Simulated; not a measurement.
# Density of states of amorphous 93SiO₂-7P₂O₅ (mol %) by PBEsol, PBE, r²SCAN and HSE06

Amorphous 93SiO₂-7P₂O₅ (mol %). The cell has 92 atoms. It was melted and quenched with a classical force field, then relaxed with PBE. The same atoms were then run with PBEsol, PBE, r²SCAN and HSE06, each at the Γ point alone. Each curve has its zero at its own highest filled level.

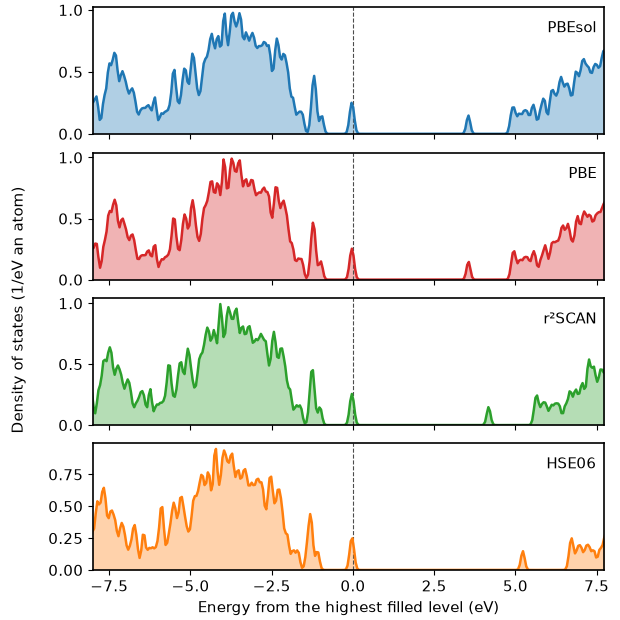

```
functional  gap (eV)
    PBEsol      3.55
       PBE      3.55
    r²SCAN      4.18
     HSE06      5.23
```

From PBEsol to HSE06 the gap grows by 1.68 eV, from 3.55 to 5.23 eV.

Unless a measurement is named, the values are calculated.

What the underlying runs cost (SCF and DOS, Si13P2O31, 92 atoms, k-mesh 1×1×1), all on 4 threads of Arm Neoverse V1, shared host:

| level | cutoff | wall time |
| --- | --- | --- |
| PBE | 420 eV | 21 s |
| HSE06 | 420 eV | 4.6 min |
| r2SCAN | 500 eV | 55 s |
| PBEsol | 420 eV | 21 s |
